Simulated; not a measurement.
**The graphene bilayer (AB) under a gate**

Aim: charge, voltage and capacitance of the graphene bilayer (AB) in a field-effect set-up.

Calculated with an electronic-structure code; plane-wave DFT, PBE-D3(BJ), built-in PAW.

## (1) Starting point

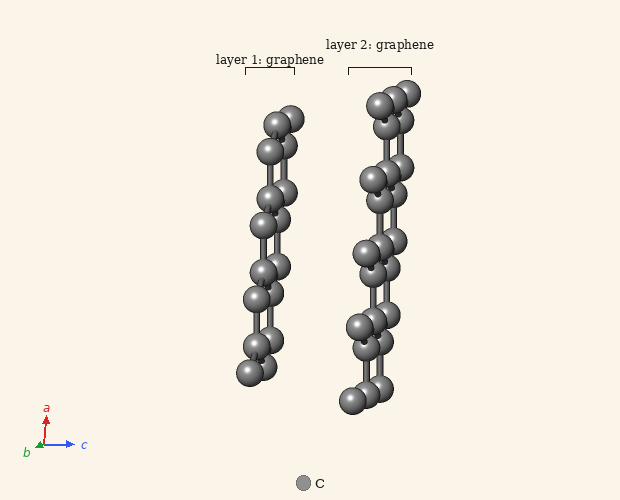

The cell as given, from the side, with the c axis across the page (carbon grey). 4×2×1 cells are drawn. Bonds to atoms that aren't drawn are left out. Some periodic images of atoms are drawn too.

The cell holds 4 atoms: 4 C. Its edges and angles: a = 2.467 Å, b = 2.467 Å, c = 37.750 Å, α = 90.0°, β = 90.0°, γ = 120.0°. Regions: layer 1: graphene, 2 atoms (2 C); layer 2: graphene, 2 atoms (2 C). Vacuum lies along c.

## (2) Relaxation

The starting cell is a guess, so the in-plane lattice and the atoms are relaxed first, with the slab cut off from its images along the normal.

File input.yaml:

```yaml
crystal:
  lattice:
    - [2.467, 0.0, 0.0]
    - [-1.2335, 2.1364846711, 0.0]
    - [0.0, 0.0, 37.750000002]
  atoms:
    - { symbol: C, position: [0.6666666667, 0.3333333333, 0.455629139] }
    - { symbol: C, position: [0.3333333333, 0.6666666667, 0.455629139] }
    - { symbol: C, position: [0.0, 0.0, 0.544370861] }
    - { symbol: C, position: [0.6666666667, 0.3333333333, 0.544370861] }
  periodic: [true, true, false]
kpoints:
  mp_grid: { grid: [18, 18, 1] }
hamiltonian:
  xc: pbe
  dispersion: d3bj
scf:
  occupations: { method: fermi_dirac, width: 0.05 }
  convergence: { dr2_threshold: 1.0e-09 }
relax:
  f_tol: 0.004
  max_steps: 90
  cell: {}
output:
  write_potential: true
  write_density: true
  volumetric_format: npy
```

Run with:

```console
$ dft run input.yaml --threads 4 --pin off --max-ram 6144MiB --backend cpu --events-out ev --progress --plain --runs-dir out
```

Numbers of over 12 decimals in the logs are rounded to 6 here.

The program printed:

```text
Warning: relax.cell: scf.convergence.dr2_threshold = 1e-9 eV is looser than the 2.24438552741e-10 eV advised for a relaxation that steers and ends on the stress (1e-10 eV for each atom of the cell: 4, times the square of relax.cell.stress_2d_tol = 0.05 N/m over 13.4 Å (the atoms' height at the walk's start and 5 Å past either face), 3.745e-2 GPa, over a crystal's default 0.05). What an SCF threshold leaves in a stress goes as its square root, and in the free energy as the threshold itself, and one threshold admits the most on a small cell: [figures from the program's tests cut] Set scf.convergence.dr2_threshold to 2.24438552741e-10 eV or tighter. [rest of the remark cut]
Engine: dft, x86_64-unknown-linux-gnu
Pseudopotentials: kind: paw
Pseudopotential: C, paw, valence charge 4, recommended cutoff 420 eV (normal), C.paw
Functional definition: PBE
  parameter kappa = 0.804
  parameter beta = 0.066725
  exchange = pbe_x(kappa = kappa, mu = beta*pi^2/3)
  correlation = pbe_c(beta = beta)
Crystal: 4 atoms, lattice volume = 198.969 Å³
Basis set: ecut = 420 eV, 3769 PW (Γ), exchange–correlation on 36×36×512 points (8 copies of the dense FFT grid, shifted against one another)
Bands: 12, of which v1, the nominal top of the filled ones, is band 8 counted from 1 (7 counted from 0)
Symmetry: 12 space group operations
Space group: P-3m1 (ITA 164), of the structure as read, at distance tolerance 5.8e-5 Å
k-points: 37 of 324
Non-local potential: C, projectors of the file, l = 0: 2, l = 1: 2, l = 2: 1
PAW form: soft (Blöchl's): semilocal exchange-correlation on the pseudo side does not see the compensation charge
PAW one-centre angular grid: C, 110 points (default); XC on 64 Gauss nodes
Initial density: superposition of atomic densities (neutral atoms: chi_scale 0, normalization atom), corrected by the library's trained network
Initial wavefunctions: pseudopotential atomic-orbital guess
Functional: x = pbe(κ = 0.804, μ = 0.219515), c = pbe(β = 0.066725)
SCF iter   1: F=—  HF=-1004.220839 eV  |F-HF|=—  |Δ(HF+E_count)|=         —  Δρ=1.46e-3  dr2=5.51e-3  ethr=1.77e-3  ⟨swp⟩=11.1  Hψ=4241  notcnv=0
preconditioner: auto → LDOS  [metal: Δε(μ)=0.354 eV  Ē_g=14.887 eV  σ=0.050 eV  W_gap=0.50  n_scr=20 (ndim 8)  ℏωp=10.5 eV  f_vac=0.799  D(μ)=0.12/eV (n_scr^D=4)  β→1.0]
SCF iter   2: F=—  HF=-1004.222149 eV  |F-HF|=—  |Δ(HF+E_count)|=   1.31e-3  Δρ=7.59e-4  dr2=4.59e-3  ethr=3.45e-5  ⟨swp⟩=4.7  Hψ=1619  notcnv=0
SCF iter   3: F=—  HF=-1004.220835 eV  |F-HF|=—  |Δ(HF+E_count)|=   1.31e-3  Δρ=2.56e-4  dr2=4.55e-4  ethr=2.87e-5  ⟨swp⟩=3.6  Hψ=962  notcnv=0
SCF iter   4: F=—  HF=-1004.220762 eV  |F-HF|=—  |Δ(HF+E_count)|=   7.31e-5  Δρ=6.18e-5  dr2=7.04e-6  ethr=2.85e-6  ⟨swp⟩=3.3  Hψ=903  notcnv=0
SCF iter   5: F=—  HF=-1004.220757 eV  |F-HF|=—  |Δ(HF+E_count)|=   4.45e-6  Δρ=8.78e-6  dr2=1.83e-7  ethr=4.40e-8  ⟨swp⟩=3.3  Hψ=1059  notcnv=0
SCF iter   6: F=—  HF=-1004.220780 eV  |F-HF|=—  |Δ(HF+E_count)|=   2.25e-5  Δρ=4.49e-6  dr2=3.73e-8  ethr=1.14e-9  ⟨swp⟩=2.9  Hψ=889  notcnv=0
SCF iter   7: F=-1004.220780 eV  HF=-1004.220780 eV  |F-HF|=9.38e-9  |Δ(HF+E_count)|=   2.44e-9  Δρ=9.49e-7  dr2=7.22e-10  ethr=6.25e-12  ⟨swp⟩=9.5  Hψ=3606  notcnv=0
SCF 1 converged in 7 iterations: F = -1004.220780 eV  dr2 = 7.22e-10
  greatest PAW one-centre occupation: 0.672 electrons in one spin orbital (limit 2), on the C atom at site 3 (counted from 0), in its partial waves of l = 0
relax step   1: F+E_penalty+E_count = -1004.22077983 eV  Δ(F+E_penalty+E_count) = +0.000e0 eV  max|allowed force component| = 1.745e-2 eV/Å  Δτ_max = 0.0000 Å  P = -0.603 N/m  Ω = 198.969 Å³  fix = [c, alpha, beta]  reactions: c -0.000 N/m  (7 SCF iters, accepted)
Crystal: 4 atoms, lattice volume = 198.783 Å³
Initial density: handed on by an earlier stage of this run
Initial wavefunctions: those handed on with the density
iter 1 solved again at ethr=1.81e-3 eV; its pass at ethr=3.10e-3 eV (dr2=2.89e-1 eV) is discarded
SCF iter   1: F=—  HF=-1004.304606 eV  |F-HF|=—  |Δ(HF+E_count)|=         —  Δρ=1.31e-2  dr2=2.88e-1  ethr=1.81e-3  ⟨swp⟩=1.8  Hψ=4120  notcnv=0
preconditioner: auto → LDOS  [metal: Δε(μ)=0.248 eV  Ē_g=14.806 eV  σ=0.050 eV  W_gap=0.49  n_scr=20 (ndim 8)  ℏωp=10.5 eV  f_vac=0.795  D(μ)=0.13/eV (n_scr^D=4)  β→1.0]
SCF iter   2: F=—  HF=-1004.382946 eV  |F-HF|=—  |Δ(HF+E_count)|=   7.83e-2  Δρ=8.40e-3  dr2=5.60e-1  ethr=1.80e-3  ⟨swp⟩=5.8  Hψ=1693  notcnv=0  defer=3
SCF iter   3: F=—  HF=-1004.219801 eV  |F-HF|=—  |Δ(HF+E_count)|=   1.63e-1  Δρ=9.60e-4  dr2=2.72e-3  ethr=1.80e-3  ⟨swp⟩=4.5  Hψ=1219  notcnv=0  defer=3
SCF iter   4: F=—  HF=-1004.219652 eV  |F-HF|=—  |Δ(HF+E_count)|=   1.50e-4  Δρ=2.19e-4  dr2=5.58e-5  ethr=1.70e-5  ⟨swp⟩=3.6  Hψ=1248  notcnv=0  defer=1
SCF iter   5: F=—  HF=-1004.219727 eV  |F-HF|=—  |Δ(HF+E_count)|=   7.55e-5  Δρ=1.13e-4  dr2=2.15e-5  ethr=3.49e-7  ⟨swp⟩=2.9  Hψ=916  notcnv=0
SCF iter   6: F=—  HF=-1004.219723 eV  |F-HF|=—  |Δ(HF+E_count)|=   4.23e-6  Δρ=2.32e-5  dr2=9.67e-7  ethr=1.34e-7  ⟨swp⟩=2.3  Hψ=803  notcnv=0
SCF iter   7: F=—  HF=-1004.219745 eV  |F-HF|=—  |Δ(HF+E_count)|=   2.21e-5  Δρ=2.62e-6  dr2=1.34e-8  ethr=6.04e-9  ⟨swp⟩=3.3  Hψ=893  notcnv=0
SCF iter   8: F=—  HF=-1004.219745 eV  |F-HF|=—  |Δ(HF+E_count)|=   3.35e-8  Δρ=8.33e-7  dr2=1.43e-9  ethr=6.25e-12  ⟨swp⟩=10.6  Hψ=3151  notcnv=0
SCF iter   9: F=-1004.219745 eV  HF=-1004.219745 eV  |F-HF|=7.96e-13  |Δ(HF+E_count)|=   4.76e-9  Δρ=9.12e-8  dr2=1.07e-11  ethr=6.25e-12  ⟨swp⟩=9.5  Hψ=2727  notcnv=0
SCF 2 converged in 9 iterations: F = -1004.219745 eV  dr2 = 1.07e-11
relax step   2: F+E_penalty+E_count = -1004.21974505 eV  Δ(F+E_penalty+E_count) = +1.035e-3 eV  max|allowed force component| = 1.954e-2 eV/Å  Δτ_max = 0.0835 Å  P = -0.145 N/m  Ω = 198.783 Å³  energy of the carried Pulay correction = +1.059e-4 eV  fix = [c, alpha, beta]  (9 SCF iters, rejected (line search))
Crystal: 4 atoms, lattice volume = 198.741 Å³
iter 1 solved again at ethr=6.98e-4 eV; its pass at ethr=3.10e-3 eV (dr2=1.12e-1 eV) is discarded
SCF iter   1: F=—  HF=-1004.254028 eV  |F-HF|=—  |Δ(HF+E_count)|=         —  Δρ=8.17e-3  dr2=1.11e-1  ethr=6.98e-4  ⟨swp⟩=1.9  Hψ=3851  notcnv=0
preconditioner: auto → LDOS  [metal: Δε(μ)=0.319 eV  Ē_g=14.853 eV  σ=0.050 eV  W_gap=0.50  n_scr=20 (ndim 8)  ℏωp=10.5 eV  f_vac=0.803  D(μ)=0.12/eV (n_scr^D=4)  β→1.0]
SCF iter   2: F=—  HF=-1004.283317 eV  |F-HF|=—  |Δ(HF+E_count)|=   2.93e-2  Δρ=5.21e-3  dr2=2.14e-1  ethr=6.94e-4  ⟨swp⟩=4.7  Hψ=1474  notcnv=0
SCF iter   3: F=—  HF=-1004.221489 eV  |F-HF|=—  |Δ(HF+E_count)|=   6.18e-2  Δρ=5.75e-4  dr2=8.58e-4  ethr=6.94e-4  ⟨swp⟩=4.2  Hψ=1120  notcnv=0
SCF iter   4: F=—  HF=-1004.221447 eV  |F-HF|=—  |Δ(HF+E_count)|=   4.21e-5  Δρ=1.24e-4  dr2=1.59e-5  ethr=5.36e-6  ⟨swp⟩=3.4  Hψ=1147  notcnv=0
SCF iter   5: F=—  HF=-1004.221408 eV  |F-HF|=—  |Δ(HF+E_count)|=   3.87e-5  Δρ=1.36e-5  dr2=5.77e-7  ethr=9.95e-8  ⟨swp⟩=3.2  Hψ=969  notcnv=0
SCF iter   6: F=—  HF=-1004.221428 eV  |F-HF|=—  |Δ(HF+E_count)|=   2.06e-5  Δρ=4.02e-6  dr2=4.98e-8  ethr=3.61e-9  ⟨swp⟩=3.0  Hψ=851  notcnv=0
SCF iter   7: F=—  HF=-1004.221428 eV  |F-HF|=—  |Δ(HF+E_count)|=   1.13e-8  Δρ=1.79e-6  dr2=7.04e-9  ethr=3.11e-10  ⟨swp⟩=2.8  Hψ=869  notcnv=0
SCF iter   8: F=-1004.221428 eV  HF=-1004.221428 eV  |F-HF|=2.51e-9  |Δ(HF+E_count)|=   3.27e-9  Δρ=3.28e-7  dr2=2.60e-10  ethr=6.25e-12  ⟨swp⟩=10.2  Hψ=3016  notcnv=0
SCF 3 converged in 8 iterations: F = -1004.221428 eV  dr2 = 2.60e-10
relax step   3: F+E_penalty+E_count = -1004.22142841 eV  Δ(F+E_penalty+E_count) = -6.486e-4 eV  max|allowed force component| = 3.260e-3 eV/Å  Δτ_max = 0.0322 Å  P = -0.081 N/m  Ω = 198.741 Å³  energy of the carried Pulay correction = +1.298e-4 eV  fix = [c, alpha, beta]  reactions: c -0.000 N/m  (8 SCF iters, accepted)
[...]
relax step   4: F+E_penalty+E_count = -1004.22147573 eV  Δ(F+E_penalty+E_count) = -4.731e-5 eV  max|allowed force component| = 5.136e-4 eV/Å  Δτ_max = 0.0058 Å  P = -0.005 N/m  Ω = 198.705 Å³  energy of the carried Pulay correction = +1.505e-4 eV  fix = [c, alpha, beta]  reactions: c -0.000 N/m  (7 SCF iters, accepted)
Initial wavefunctions: pseudopotential atomic-orbital guess (no wavefunctions were taken with the density)
iter 1 solved again at ethr=3.32e-7 eV; its pass at ethr=3.10e-3 eV (dr2=5.32e-5 eV) is discarded
SCF iter   1: F=—  HF=-1004.221334 eV  |F-HF|=—  |Δ(HF+E_count)|=         —  Δρ=4.00e-6  dr2=4.21e-9  ethr=3.32e-7  ⟨swp⟩=5.6  Hψ=6234  notcnv=0
eigensolver tolerance schedule: the retry pair's looser diagonalisation over-reported the residual by 12632.65 of it (diagonalisation noise at an unbounded share of the residual, at the tolerance the schedule requests for it); recorded, not acted on — ethr = c·dr2/N_el stays at c = 1.0e-1
preconditioner: auto → LDOS  [metal: Δε(μ)=0.319 eV  Ē_g=14.819 eV  σ=0.050 eV  W_gap=0.50  n_scr=20 (ndim 8)  ℏωp=10.5 eV  f_vac=0.802  D(μ)=0.12/eV (n_scr^D=4)  β→1.0]
SCF iter   2: F=—  HF=-1004.221298 eV  |F-HF|=—  |Δ(HF+E_count)|=   3.58e-5  Δρ=6.55e-7  dr2=3.98e-10  ethr=6.25e-12  ⟨swp⟩=15.7  Hψ=5078  notcnv=0
SCF iter   3: F=-1004.221298 eV  HF=-1004.221298 eV  |F-HF|=1.85e-10  |Δ(HF+E_count)|=   1.58e-9  Δρ=3.94e-7  dr2=3.46e-10  ethr=2.49e-12  ⟨swp⟩=7.1  Hψ=2873  notcnv=0
SCF 5 converged in 3 iterations: F = -1004.221298 eV  dr2 = 3.46e-10
relax step   5: F+E_penalty+E_count = -1004.22129779 eV  Δ(F+E_penalty+E_count) = +1.779e-4 eV  max|allowed force component| = 5.076e-4 eV/Å  Δτ_max = 0.0000 Å  P = -0.010 N/m  Ω = 198.705 Å³  fix = [c, alpha, beta]  reactions: c -0.000 N/m  stress off target by 1.04e-2 N/m on what of the cell is left free  SCF on the basis re-selected at this cell (its energy is not comparable with the rows above)  (3 SCF iters)
basis re-selected at this cell: Δ(F+E_penalty+E_count) = +1.779e-4 eV, ΔP = -0.005 N/m vs the last step (what re-selecting the basis moved, of the pressure what is left beyond the Pulay correction that the steps carried, after the strain that the cell walked since its last selection, with what the two solves' SCF thresholds leave and, on support functions, any second-order correction that the steps lacked; it is no m [...]
WARN: The output density's exchange-correlation potential varies sharply where the density is thin. Do not read a vacuum level from v_tot or v_xc, or from such a field of the output density. On a cell that repeats whose density bears no net charge and no dipole along the vacuum's axis use v_es (v_loc + v_h of the components); under efield.dipole_correction with no amplitude use v_es + v_field, which holds any externa [...]
SCF converged after 3 iterations
Free energy (F): -1004.221298 eV
Harris-Foulkes:  -1004.221298 eV  (|F-HF|=1.85e-10)
Internal energy: -1004.220424 eV  (E = F + TS)
E sigma→0 (E₀):  -1004.220861 eV
Entropy (-TS):   -0.000874 eV (-0.218 meV/atom)
Fermi energy:    -4.274900 eV
--- Per-component energies (eV) ---
  E_band       = -214.609967
  E_kinetic    = 363.521980
  E_local      = -33242.419800  (includes V_loc(G=0)·N_el)
  E_nonlocal   = 109.190494
  E_hartree    = 16409.978854
  E_xc         = -191.956581
  E_vxc        = -237.651356  (∫ρ·V_xc dr)
  E_paw        = -397.372364  (= ΣΔE_a)
  E_vpaw       = -27.209775  (= ΣTr[D̂ρ^β])
  E_aug_tail   = 0.000030  (compensation charges beyond the density's cutoff)
  E_ewald      = 15945.311101
  E_disp       = -0.474137  (pairwise vdW)
  E_smearing   = -0.000874  (= −TS)
  E_closure    = 0.000000  (closes the sum)
  Σ components = -1004.221298   (vs F -1004.221298, Δ=0.00e0)
--- Forces (eV/Å), atoms counted from 1 ---
  atom   1  C      0.00000000     0.00000000    -0.00009839
  atom   2  C      0.00000000    -0.00000000     0.00050760
  atom   3  C      0.00000000     0.00000000    -0.00050760
  atom   4  C      0.00000000    -0.00000000     0.00009839
  max |Σ_I F_I| component: 1.48e-16 eV/Å
--- 2D stress c σ (N/m, compression-positive) ---
       -0.010435      -0.000000      -0.000000
       -0.000000      -0.010435      -0.000000
       -0.000000      -0.000000      -0.000000
  P = ½ c Tr σ = -0.0104 N/m
--- Band table (eV; the first three rows and the last of 37) ---
  k-point 0: bands = [... 4 lower, -7.3087, -7.3087, -7.3011, -7.3011, -0.8509, -0.4943, 0.2073, 0.2652]
  k-point 1: bands = [... 4 lower, -7.6086, -7.5975, -7.4666, -7.4565, -0.7527, -0.3948, 0.3086, 0.3667]
  k-point 2: bands = [... 4 lower, -8.4311, -8.4125, -7.8849, -7.8709, -0.4583, -0.0963, 0.6127, 0.6710]
  k-point 36: bands = [... 4 lower, -14.8329, -14.8329, -4.5772, -4.2750, -4.2750, -3.9561, 6.3055, 6.3055]
  the weakly bound empty levels are not read free of the cell's end (no_gap_told)
--- Relaxed structure (4 steps of the walk, 3 accepted, 1 SCFs on fresh bases) ---
  F+E_penalty+E_count = -1004.22129779 eV   max|allowed force component| = 5.076e-4 eV/Å   (the final SCF, on the basis selected at the relaxed cell)
  cell:  # Å, volume = 198.7051 Å³
    - [2.465362, 0.0, 0]
    - [-1.232681, 2.135066, 0]
    - [0, 0, 37.750000002]
  atoms:
    - { symbol: C, position: [0.666667, 0.333333, 0.454944] }
    - { symbol: C, position: [0.333333, 0.666667, 0.454931] }
    - { symbol: C, position: [3.1040958740832726e-18, 1.387778780943004e-17, 0.545069] }
    - { symbol: C, position: [0.666667, 0.333333, 0.545056] }
```

Elapsed: 11 s, on 4 threads of Intel Xeon Platinum 8375C at 2.90GHz (Ice Lake), shared host; peak memory 0.58 GiB; 35 s of CPU time.

The steps of the relaxation:

```tsv
step	energy less that of the first step (eV)	largest force component (eV/Å)	volume (Å³)
1	0.0000	0.0175	198.97
2	0.0010	0.0195	198.78
3	-0.0006	0.0033	198.74
4	-0.0007	0.0005	198.71
5*	-0.0005	0.0005	198.71
```

Relaxation steps marked * repeat the geometry before them on a plane-wave basis chosen anew for their cell, so energy and pressure can jump there. Relaxation step 2 was tried and not accepted.

The run keeps the 12 symmetry operations that it works with, so distortions that break them were not tested.

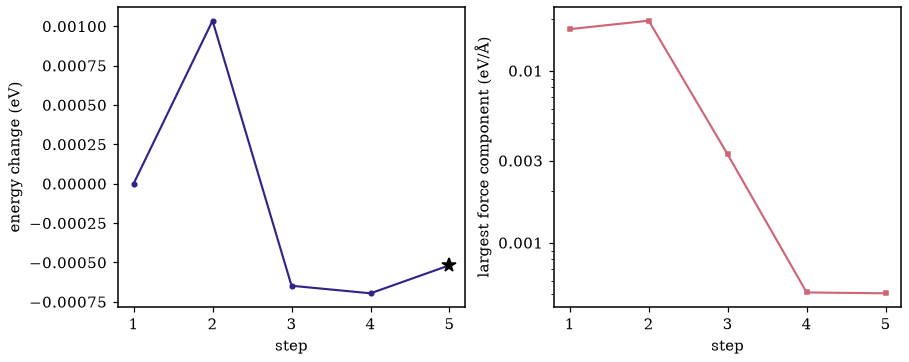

Energy and largest force along the relaxation. Stars mark steps on a basis chosen anew.

```tsv
cell as run	before	after	change
a (Å)	2.467	2.465	-0.1 %
b (Å)	2.467	2.465	-0.1 %
```

The atoms that moved most (Å, along periodic axes as changes of fractional coordinates times the final cell, across vacuum about the mean position):

```tsv
atom	dx	dy	dz	length
C3	0.000	0.000	0.026	0.026
C2	0.000	0.000	-0.026	0.026
C1	0.000	0.000	-0.026	0.026
C4	0.000	0.000	0.026	0.026
```

The relaxed structure:

```xyz
4
Lattice="2.4654 0.0000 0.0000 -1.2327 2.1351 0.0000 0.0000 0.0000 37.7500" Properties=species:S:1:pos:R:3
C     1.2327    0.7117   17.1741
C     0.0000    1.4234   17.1736
C     0.0000    0.0000   20.5764
C     1.2327    0.7117   20.5759
```

This step gave:

| Property | Result |
| --- | --- |
| energy at zero smearing | -1004.2209 eV |

The lattice constant a goes from 2.467 to 2.465 Å.

[end of part 1 of 3]

[Logs are printed without paths, hosts, clocks, repeated set-up lines and the standing remarks that a program may print on its own settings, such as how far it seeks lower states.]

[Hosts, paths, dates, database ids (printed as entryN), source tags and the programs' standing remarks are cut or masked in the printed files.]

[Maps of the electrostatic potential energy from the program leave out the sawtooth potential of an applied field or a dipole correction, so their vacuum need not be flat; planar profiles and work functions include it.]
